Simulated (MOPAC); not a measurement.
Frequency calculation, with input and output: CH₄GeS (part 1 of 2)

The run: frequency calculation of CH₄GeS, SMILES C[S][GeH]. Method and program: PM6-D3H4X, closed shell, dispersion D3H4X, COSMO solvent acetonitrile (MOPAC 23.2.5).

Some settings of this run were made unusual or wrong on purpose. The atoms were displaced at random from an optimised geometry.

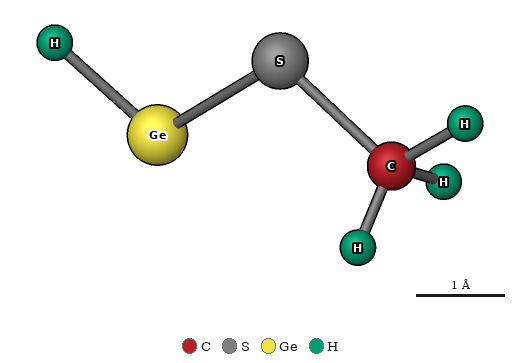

The input geometry (ball-and-stick view, seen at a tilt). Sticks mark near contacts. Bond lengths as drawn: C–H 1.02 to 1.18 Å, C–S 1.77 Å, Ge–H 1.58 Å and Ge–S 2.16 Å.

**The input (calc.mop)**
```
pm6-d3h4x itry=68 force thermo eps=35.7 let aux(precision=6) t=10m threads=1
CH4GeS
C[S][GeH]
C     -0.780223 +1     0.717721 +1    -0.209639 +1
S      0.129847 +1    -0.316811 +1     0.899230 +1
Ge     1.616829 +1    -1.383586 +1    -0.251195 +1
H     -1.354842 +1     0.188780 +1    -0.884879 +1
H     -0.169123 +1     1.229793 +1    -0.842587 +1
H     -1.677289 +1     1.221729 +1     0.377743 +1
H      2.494085 +1    -1.922026 +1     0.951995 +1
```

Launch command:
```bash
mopac calc.mop
```

**The program's output**
```
MOPAC v23.2.5
PM6-D3H4X CALCULATION RESULTS

 *  PM6-D3H4   - CORRECT DISPERSION AND HYDROGEN BOND TERMS USING THE D3H4 METHOD
 *  EPS=35.7   - USE COSMO IMPLICIT SOLVATION MODEL
 *  LET        - OVERRIDE SOME SAFETY CHECKS
 *  FORCE      - FORCE CALCULATION SPECIFIED
 *  THREADS=1  - MULTI-THREADING NOT USED
 *  ITRY=      - DO A MAXIMUM OF    68 ITERATIONS FOR SCF
 *  AUX        - OUTPUT AUXILIARY INFORMATION
 *  THERMO     - THERMODYNAMIC QUANTITIES TO BE CALCULATED
pm6-d3h4x itry=68 force thermo eps=35.7 let aux(precision=6) t=10m threads=1
 CH4GeS
 C[S][GeH]
   ATOM   CHEMICAL          X               Y               Z
  NUMBER   SYMBOL      (ANGSTROMS)     (ANGSTROMS)     (ANGSTROMS)

     1       C         -0.78022300  *   0.71772100  *  -0.20963900  *
     2       S          0.12984700  *  -0.31681100  *   0.89923000  *
     3      Ge          1.61682900  *  -1.38358600  *  -0.25119500  *
     4       H         -1.35484200  *   0.18878000  *  -0.88487900  *
     5       H         -0.16912300  *   1.22979300  *  -0.84258700  *
     6       H         -1.67728900  *   1.22172900  *   0.37774300  *
     7       H          2.49408500  *  -1.92202600  *   0.95199500  *

          CARTESIAN COORDINATES

    NO.       ATOM           X           Y           Z

     1         C         -0.7802      0.7177     -0.2096
     2         S          0.1298     -0.3168      0.8992
     3        Ge          1.6168     -1.3836     -0.2512
     4         H         -1.3548      0.1888     -0.8849
     5         H         -0.1691      1.2298     -0.8426
     6         H         -1.6773      1.2217      0.3777
     7         H          2.4941     -1.9220      0.9520

           Empirical Formula: C H4 S Ge  =     7 atoms

      MOLECULAR POINT GROUP   :   C1

      RHF CALCULATION, NO. OF DOUBLY OCCUPIED LEVELS = 9

          HEAT OF FORMATION =      47.817939 KCALS/MOLE

          CARTESIAN COORDINATE DERIVATIVES

   NUMBER  ATOM         X            Y            Z

     1       C     -6.669543    64.509208    26.279013
     2       S    -19.790889    13.235786    -4.487918
     3      Ge    -20.729619    -5.882473    -5.926930
     4       H     16.593800   -25.501686    66.877185
     5       H     25.614960   -19.902075   -63.998335
     6       H    -11.984676   -23.162845   -25.368262
     7       H     16.965968    -3.295916     6.625247

 DIPOLE           X         Y         Z       TOTAL
 POINT-CHG.    -0.645     1.862    -0.211     1.982
 HYBRID         0.550    -2.028     0.130     2.106
 SUM           -0.095    -0.166    -0.081     0.208

          GRADIENT NORM = 134.89076

 ** GRADIENT IS VERY LARGE, BUT SINCE "LET" IS USED, CALCULATION WILL CONTINUE

                              **** WARNING ****

           GRADIENT IS VERY LARGE FOR A THERMO CALCULATION
           RESULTS ARE LIKELY TO BE INACCURATE IF THERE ARE
           ANY LOW-LYING VIBRATIONS (LESS THAN ABOUT 400CM-1)
           GRADIENT NORM SHOULD BE LESS THAN ABOUT 1.0 FOR THERMO
           TO GIVE ACCURATE RESULTS

          TIME FOR SCF CALCULATION =    0.01

          TIME FOR DERIVATIVES     =    0.00

          MOLECULAR WEIGHT =  120.69

          ROTATIONAL CONSTANTS IN CM(-1)

          A =    0.61135130   B =    0.09222433   C =    0.08117576

           PRINCIPAL MOMENTS OF INERTIA IN UNITS OF 10**(-40)*GRAM-CM**2

          A =       45.7883   B =      303.5289   C =      344.8412

          ORIENTATION OF MOLECULE IN FORCE CALCULATION

    NO.       ATOM         X         Y         Z

     1          C      -1.9584   -1.2508   -0.0004
     2          S      -0.1898   -1.2508   -0.0004
     3         Ge       0.4781    0.8051   -0.0004
     4          H      -2.3681   -0.8810   -0.8730
     5          H      -2.3403   -0.5963    0.6793
     6          H      -2.3466   -2.3638   -0.1205
     7          H       1.9988    0.5517    0.3607

    FIRST DERIVATIVES WILL BE USED IN THE CALCULATION OF SECOND DERIVATIVES

          ESTIMATED TIME TO COMPLETE CALCULATION =        0.66 SECONDS

    FOR POINT-GROUP C1   THERE ARE   1 UNIQUE SYMMETRY FUNCTIONS.

 STEP:   1 TIME =     0.01 SECS, INTEGRAL =      0.01 TIME LEFT:    599.97
 STEP:   2 TIME =     0.01 SECS, INTEGRAL =      0.02 TIME LEFT:    599.96
 STEP:   3 TIME =     0.01 SECS, INTEGRAL =      0.04 TIME LEFT:    599.95
 STEP:   4 TIME =     0.02 SECS, INTEGRAL =      0.05 TIME LEFT:    599.93
 STEP:   5 TIME =     0.01 SECS, INTEGRAL =      0.06 TIME LEFT:    599.92
 STEP:   6 TIME =     0.01 SECS, INTEGRAL =      0.07 TIME LEFT:    599.91
 STEP:   7 TIME =     0.01 SECS, INTEGRAL =      0.09 TIME LEFT:    599.90
 STEP:   8 TIME =     0.01 SECS, INTEGRAL =      0.10 TIME LEFT:    599.89
 STEP:   9 TIME =     0.01 SECS, INTEGRAL =      0.11 TIME LEFT:    599.88
 STEP:  10 TIME =     0.01 SECS, INTEGRAL =      0.12 TIME LEFT:    599.86
 STEP:  11 TIME =     0.01 SECS, INTEGRAL =      0.13 TIME LEFT:    599.85
 STEP:  12 TIME =     0.01 SECS, INTEGRAL =      0.14 TIME LEFT:    599.84
 STEP:  13 TIME =     0.01 SECS, INTEGRAL =      0.16 TIME LEFT:    599.83
 STEP:  14 TIME =     0.01 SECS, INTEGRAL =      0.16 TIME LEFT:    599.82
 STEP:  15 TIME =     0.01 SECS, INTEGRAL =      0.18 TIME LEFT:    599.81
 STEP:  16 TIME =     0.01 SECS, INTEGRAL =      0.19 TIME LEFT:    599.80
 STEP:  17 TIME =     0.01 SECS, INTEGRAL =      0.20 TIME LEFT:    599.79
 STEP:  18 TIME =     0.01 SECS, INTEGRAL =      0.21 TIME LEFT:    599.77
 STEP:  19 TIME =     0.01 SECS, INTEGRAL =      0.22 TIME LEFT:    599.76
 STEP:  20 TIME =     0.01 SECS, INTEGRAL =      0.23 TIME LEFT:    599.75
 STEP:  21 TIME =     0.01 SECS, INTEGRAL =      0.25 TIME LEFT:    599.74

(To convert to Hartree/Bohr^2, multiply by (10^(-21) x N x a0^2)/(4.184 x 627.51) =  0.0642)

           FORCE MATRIX IN MILLIDYNES/ANGSTROM

                  C  1       S  2      Ge  3       H  4       H  5       H  6
 ------------------------------------------------------------------------------
     C    1   9.256379
     S    2   2.686968   5.015250
    Ge    3   0.282632   1.866906   3.299497
     H    4   3.994322   0.665035   0.067998   5.096355
     H    5   4.078358   0.708592   0.062398   0.974581   5.106802
     H    6   2.757503   0.512298   0.050095   0.735427   0.449628   3.673095
     H    7   0.087898   0.204592   2.346191   0.010191   0.009008   0.014844

                  H  7
 ------------------
     H    7   2.423378

          HEAT OF FORMATION =      47.817939 KCALS/MOLE

          ZERO POINT ENERGY      25.602 KCAL/MOL

         NOTE: SYSTEM IS NOT A GROUND STATE, THEREFORE ZERO POINT
         ENERGY IS NOT MEANINGFULL. ZERO POINT ENERGY PRINTED
         DOES NOT INCLUDE THE  1 IMAGINARY FREQUENCIES

           NORMAL COORDINATE ANALYSIS (Total motion = 1 Angstrom)

   Root No.       1         2         3         4         5         6         7         8

                 1 A       2 A       3 A       4 A       5 A       6 A       7 A       8 A

                -717.8     132.5     350.9     366.2     530.2     644.4     748.4     884.6

   x  C    1    0.0002    0.0326    0.1000    0.0040   -0.0015   -0.0216    0.1573    0.0858
   y  C    1   -0.0041    0.1240    0.0716    0.0151   -0.0084    0.0040    0.0718   -0.0645
   z  C    1   -0.0245    0.0069   -0.0197   -0.0146    0.0580    0.0026    0.0097    0.0007
   x  S    2   -0.0002    0.0488    0.0455    0.0030    0.0007   -0.0131   -0.0589   -0.0456
   y  S    2    0.0002   -0.0472    0.1979   -0.0065    0.0141   -0.0066   -0.0328    0.0140
   z  S    2    0.0192    0.0001    0.0052   -0.0054   -0.0188   -0.0045   -0.0024    0.0013
   x Ge    3    0.0002   -0.0294   -0.0382   -0.0007    0.0007    0.0089   -0.0005    0.0013
   y Ge    3   -0.0002   -0.0088   -0.0987   -0.0003   -0.0052   -0.0074    0.0071   -0.0014
   z Ge    3   -0.0065   -0.0001    0.0019   -0.0035   -0.0050    0.0024   -0.0001   -0.0001
   x  H    4   -0.0225    0.1773   -0.1454   -0.2672    0.2596   -0.0251   -0.0656    0.1842
   y  H    4    0.3074    0.2164   -0.0676   -0.0461    0.0453   -0.0275   -0.1287    0.1439
   z  H    4    0.1286   -0.0211    0.0317    0.0937   -0.0502   -0.0089    0.0114    0.0242
   x  H    5   -0.0003    0.0980    0.0070    0.2133   -0.2058   -0.0849   -0.2121    0.3164
   y  H    5   -0.2711    0.1880   -0.0158    0.0518   -0.0469   -0.0348   -0.1238    0.1586
   z  H    5    0.2221   -0.0166    0.0151    0.0762   -0.0309   -0.0020   -0.0139   -0.0387
   x  H    6    0.0200   -0.0918    0.2433    0.0320   -0.0250    0.0263    0.3217   -0.1721
   y  H    6    0.0095    0.1786   -0.0036   -0.0059    0.0098   -0.0193   -0.0407    0.0543
   z  H    6   -0.2344   -0.0169    0.0099    0.0837   -0.0299   -0.0070   -0.0319   -0.0275
   x  H    7   -0.0070   -0.0103    0.0088   -0.0743   -0.0845    0.1180   -0.0083    0.0061
   y  H    7    0.0062    0.0745    0.0485    0.0482    0.0155    0.7770   -0.0343    0.0690
   z  H    7    0.0281   -0.0222   -0.1274    0.3458    0.3793   -0.0444    0.0033    0.0037

   Root No.       9        10        11        12        13        14        15

                 9 A      10 A      11 A      12 A      13 A      14 A      15 A

                1146.6    1270.2    1272.9    2026.3    2484.7    2879.7    3171.1

   x  C    1   -0.0013   -0.0021   -0.0507    0.0006   -0.0090   -0.0009   -0.0216
   y  C    1    0.0222   -0.0285    0.0086   -0.0004   -0.0484   -0.0159    0.0225
   z  C    1   -0.0404   -0.0247    0.0149   -0.0004    0.0110   -0.0490   -0.0054
   x  S    2   -0.0076   -0.0000   -0.0089   -0.0011   -0.0013    0.0000   -0.0013
   y  S    2    0.0014   -0.0014   -0.0011    0.0004   -0.0006   -0.0002    0.0003
   z  S    2   -0.0025   -0.0028   -0.0008   -0.0000    0.0006   -0.0000   -0.0002
   x Ge    3   -0.0001    0.0002    0.0004   -0.0128    0.0000    0.0000   -0.0000
   y Ge    3   -0.0002   -0.0002   -0.0006    0.0015   -0.0000   -0.0000   -0.0001
   z Ge    3    0.0013    0.0012   -0.0003   -0.0029   -0.0002   -0.0001    0.0001
   x  H    4    0.2044   -0.0306    0.1949   -0.0003   -0.0793    0.1568    0.1458
   y  H    4   -0.0611    0.3394    0.0080   -0.0000   -0.0188   -0.1750   -0.1364
   z  H    4   -0.1080    0.1343   -0.0732    0.0000   -0.1558    0.3251    0.3961
   x  H    5    0.0960   -0.1391    0.2349    0.0002    0.0078   -0.1756    0.1364
   y  H    5   -0.2387    0.0978    0.1023   -0.0002   -0.0586    0.2721   -0.2353
   z  H    5    0.2202   -0.1437    0.0537   -0.0002    0.0068    0.2975   -0.3254
   x  H    6   -0.0381    0.1829    0.4269   -0.0016    0.2200    0.0270    0.0194
   y  H    6    0.0033   -0.0386   -0.1286    0.0004    0.6758    0.0987    0.0966
   z  H    6    0.3585    0.3130   -0.1076    0.0000    0.0163   -0.0279   -0.0050
   x  H    7    0.0014    0.0010    0.0014    0.9506    0.0000   -0.0003    0.0001
   y  H    7    0.0029   -0.0027   -0.0067   -0.1198    0.0015    0.0004    0.0006
   z  H    7   -0.0052   -0.0034   -0.0037    0.2175   -0.0000    0.0011   -0.0001

           MASS-WEIGHTED COORDINATE ANALYSIS (NORMAL COORDINATES)

   Root No.       1         2         3         4         5         6         7         8

                 1 A       2 A       3 A       4 A       5 A       6 A       7 A       8 A

                -717.8     132.5     350.9     366.2     530.2     644.4     748.4     884.6

   x  C    1    0.0013    0.1477    0.2224    0.0259   -0.0087   -0.0923    0.6514    0.4516
   y  C    1   -0.0253    0.5613    0.1593    0.0985   -0.0503    0.0171    0.2976   -0.3396
   z  C    1   -0.1510    0.0312   -0.0438   -0.0953    0.3471    0.0111    0.0402    0.0035
   x  S    2   -0.0021    0.3611    0.1653    0.0321    0.0066   -0.0916   -0.3985   -0.3922
   y  S    2    0.0025   -0.3489    0.7189   -0.0693    0.1380   -0.0461   -0.2218    0.1206
   z  S    2    0.1941    0.0005    0.0190   -0.0574   -0.1835   -0.0316   -0.0163    0.0109
   x Ge    3    0.0029   -0.3268   -0.2090   -0.0105    0.0106    0.0934   -0.0052    0.0169
   y Ge    3   -0.0023   -0.0981   -0.5397   -0.0047   -0.0761   -0.0776    0.0727   -0.0185
   z Ge    3   -0.0980   -0.0012    0.0105   -0.0564   -0.0741    0.0255   -0.0011   -0.0018
   x  H    4   -0.0402    0.2325   -0.0937   -0.5044    0.4501   -0.0311   -0.0787    0.2808
   y  H    4    0.5497    0.2838   -0.0435   -0.0871    0.0785   -0.0340   -0.1544    0.2193
   z  H    4    0.2300   -0.0277    0.0204    0.1769   -0.0870   -0.0111    0.0137    0.0369
   x  H    5   -0.0005    0.1285    0.0045    0.4025   -0.3569   -0.1049   -0.2544    0.4823
   y  H    5   -0.4848    0.2466   -0.0102    0.0977   -0.0813   -0.0431   -0.1485    0.2418
   z  H    5    0.3970   -0.0217    0.0098    0.1438   -0.0535   -0.0025   -0.0167   -0.0590
   x  H    6    0.0357   -0.1204    0.1567    0.0604   -0.0433    0.0325    0.3859   -0.2624
   y  H    6    0.0171    0.2343   -0.0023   -0.0111    0.0170   -0.0239   -0.0488    0.0827
   z  H    6   -0.4191   -0.0222    0.0064    0.1579   -0.0519   -0.0086   -0.0382   -0.0420
   x  H    7   -0.0125   -0.0136    0.0057   -0.1403   -0.1465    0.1459   -0.0100    0.0094
   y  H    7    0.0110    0.0978    0.0312    0.0909    0.0269    0.9607   -0.0412    0.1052
   z  H    7    0.0502   -0.0292   -0.0820    0.6527    0.6577   -0.0549    0.0040    0.0056

   Root No.       9        10        11        12        13        14        15

                 9 A      10 A      11 A      12 A      13 A      14 A      15 A

                1146.6    1270.2    1272.9    2026.3    2484.7    2879.7    3171.1

   x  C    1   -0.0081   -0.0128   -0.2919    0.0021   -0.0412   -0.0051   -0.1181
   y  C    1    0.1335   -0.1703    0.0497   -0.0014   -0.2213   -0.0872    0.1231
   z  C    1   -0.2429   -0.1475    0.0859   -0.0015    0.0501   -0.2685   -0.0293
   x  S    2   -0.0742   -0.0001   -0.0839   -0.0061   -0.0097    0.0001   -0.0120
   y  S    2    0.0136   -0.0132   -0.0100    0.0024   -0.0048   -0.0014    0.0029
   z  S    2   -0.0246   -0.0276   -0.0073   -0.0001    0.0043   -0.0003   -0.0017
   x Ge    3   -0.0015    0.0024    0.0058   -0.1099    0.0000    0.0005   -0.0003
   y Ge    3   -0.0031   -0.0027   -0.0087    0.0132   -0.0004   -0.0003   -0.0008
   z Ge    3    0.0196    0.0172   -0.0044   -0.0252   -0.0025   -0.0020    0.0008
   x  H    4    0.3562   -0.0529    0.3253   -0.0003   -0.1051    0.2489    0.2310
   y  H    4   -0.1064    0.5872    0.0134   -0.0000   -0.0248   -0.2777   -0.2160
   z  H    4   -0.1882    0.2324   -0.1221    0.0000   -0.2064    0.5158    0.6276
   x  H    5    0.1672   -0.2406    0.3920    0.0002    0.0103   -0.2786    0.2161
   y  H    5   -0.4159    0.1692    0.1708   -0.0002   -0.0776    0.4317   -0.3728
   z  H    5    0.3836   -0.2486    0.0896   -0.0002    0.0091    0.4721   -0.5156
   x  H    6   -0.0663    0.3164    0.7123   -0.0016    0.2913    0.0428    0.0307
   y  H    6    0.0057   -0.0668   -0.2146    0.0004    0.8949    0.1566    0.1530
   z  H    6    0.6247    0.5416   -0.1796    0.0000    0.0216   -0.0442   -0.0078
   x  H    7    0.0024    0.0017    0.0024    0.9613    0.0000   -0.0005    0.0002
   y  H    7    0.0051   -0.0046   -0.0113   -0.1211    0.0020    0.0006    0.0009
   z  H    7   -0.0091   -0.0059   -0.0061    0.2199   -0.0000    0.0017   -0.0002

          DESCRIPTION OF VIBRATIONS

 VIBRATION          1    1A          ATOM PAIR     ENERGY CONTRIBUTION    RADIAL
 FREQUENCY          -717.81         C 1 -- H 4         +39.8% (-67.4%)      2.1%
 TRANSITION DIPOLE   0.2649         C 1 -- H 5         +29.1% (-57.7%)      1.0%
 TRAVEL (Ang.)       0.5011         C 1 -- H 6         +27.2% (-55.8%)      0.8%
 REDUCED MASS        0.3740         C 1 -- S 2          +3.6% (-20.4%)      0.0%
 EFFECTIVE MASS      0.7211
 FORCE CONSTANT     -0.1135

 VIBRATION          2    2A          ATOM PAIR     ENERGY CONTRIBUTION    RADIAL
 FREQUENCY           132.45         C 1 -- H 4         +28.3% (399.1%)      7.9%
 TRANSITION DIPOLE   0.5628         C 1 -- S 2         +28.2% (398.0%)      5.2%
 TRAVEL (Ang.)       0.3393         C 1 -- H 6         +21.2% (345.1%)     88.3%
 REDUCED MASS        4.4225         C 1 -- H 5         +17.5% (313.6%)     52.0%
 EFFECTIVE MASS    160.1608
 FORCE CONSTANT      0.0457

 VIBRATION          3    3A          ATOM PAIR     ENERGY CONTRIBUTION    RADIAL
 FREQUENCY           350.88         S 2 -- Ge3         +36.5% (107.6%)     99.9%
 TRANSITION DIPOLE   5.5003         C 1 -- S 2         +22.0% ( 83.6%)      1.0%
 TRAVEL (Ang.)       0.1041         C 1 -- H 4         +14.0% ( 66.5%)      0.0%
 REDUCED MASS       17.7269         C 1 -- H 5         +11.8% ( 61.0%)      0.1%
 EFFECTIVE MASS     46.3997         C 1 -- H 6         +11.3% ( 59.8%)     85.9%
 FORCE CONSTANT      1.2859
```

Run time: the MOPAC run behind this (7 atoms in its input) took 0.3 s (wall time) on one thread of Arm Neoverse N1. The host was shared, so the time is rough.
